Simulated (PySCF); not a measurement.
## Electronic structure of C3H5FSSi in real space

Input file:

```
{"job": {"kind": "nmr", "xc": "PBE0", "basis": "pcSseg-1"}, "charge": 0, "multiplicity": 1}
C     -2.253372    -0.497599     1.572955
C     -1.683833    -0.317267     0.529287
Si    -0.723803    -0.102874    -1.031253
F     -0.574387     1.490577    -1.234766
S      1.248378    -0.911756    -0.797939
C      1.913698     0.247762     0.442142
H     -2.769021    -0.642505     2.478635
H     -1.309749    -0.648657    -2.230182
H      1.345129     0.163146     1.363178
H      2.946048    -0.038534     0.612577
H      1.866337     1.260376     0.054330
```

Command:

```sh
OMP_NUM_THREADS=1 python probes_run.py task.json out
```

Geometry: GFN2-xTB.

The calculation used PBE0/pcSseg-1, SCF density, gas phase, non-relativistic (PySCF).

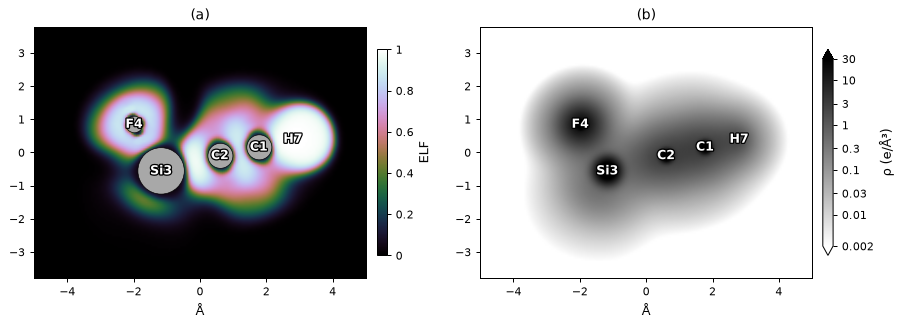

Figure 1. (a) ELF; (b) total electron density on the plane of atoms C2, Si3 and F4. Grey discs cover the atomic cores in the ELF map.

**Describe what can be read from this map.**

- The section cuts through C, Si, F and H sites.
- C–C (1.20 Å): ρ at the midpoint is about 2.8 e/Å³; the ELF peaks at about 0.85 between the atoms: a multiple bond.
- Si–F (1.61 Å): the density is about 1.1 e/Å³ at the midpoint; the ELF peaks at about 0.85 in the valence shell of F, 0.6 Å from its nucleus, and is about 0.55 at the midpoint.
- C–Si (1.84 Å): ρ at the midpoint is about 0.95 e/Å³; the ELF peaks at about 0.95 between the atoms, as expected for a covalent bond.
- C–H (1.05 Å): ρ at the midpoint is about 2.2 e/Å³; the ELF climbs to about 1 towards the hydrogen, as it does in any bond to H (an ordinary covalent bond to hydrogen).
- The ELF also peaks beside F4, away from the bonds: lone-pair regions.

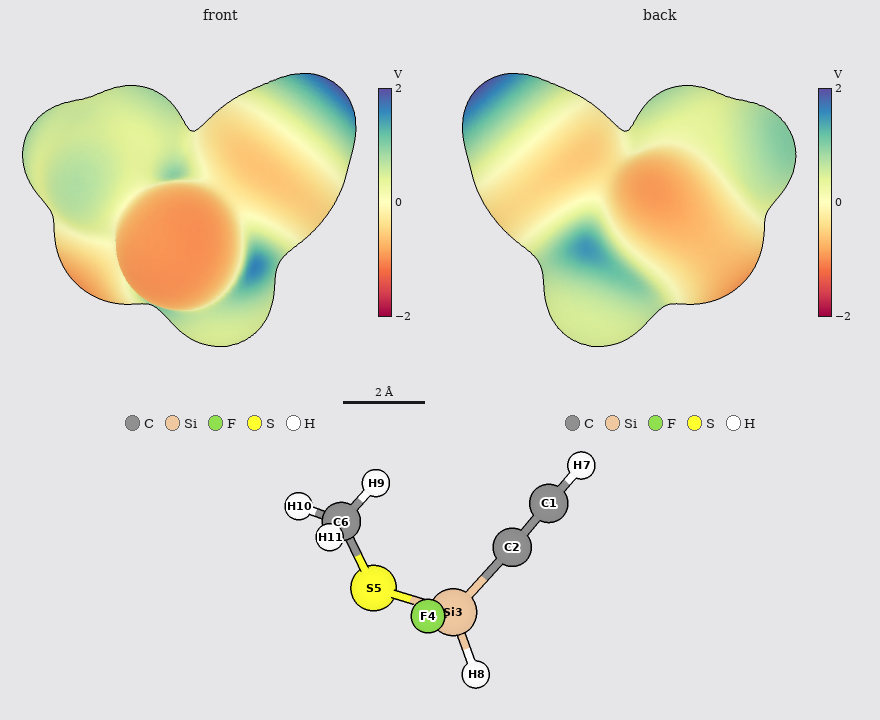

Figure 2. The molecular electrostatic potential painted on the density surface at 0.002 e/bohr³, seen from the front and from behind; the colour scale runs from red (negative) to blue (positive). The bare structure is drawn below in the same view.

**Which sites attract a positive test charge, and which a negative one?**

A positive charge is drawn to the negative regions and a negative charge to the positive ones. The most negative region (about −1.0 V) lies over F4, the most positive (about +1.9 V) over H7.

Cost: the PBE0/pcSseg-1 NMR shielding run behind this (11 atoms in its input) took 37 s of wall time on one thread of Arm Neoverse N1, with a peak memory of 0.66 GiB. The host was shared with other jobs, which can slow a run.
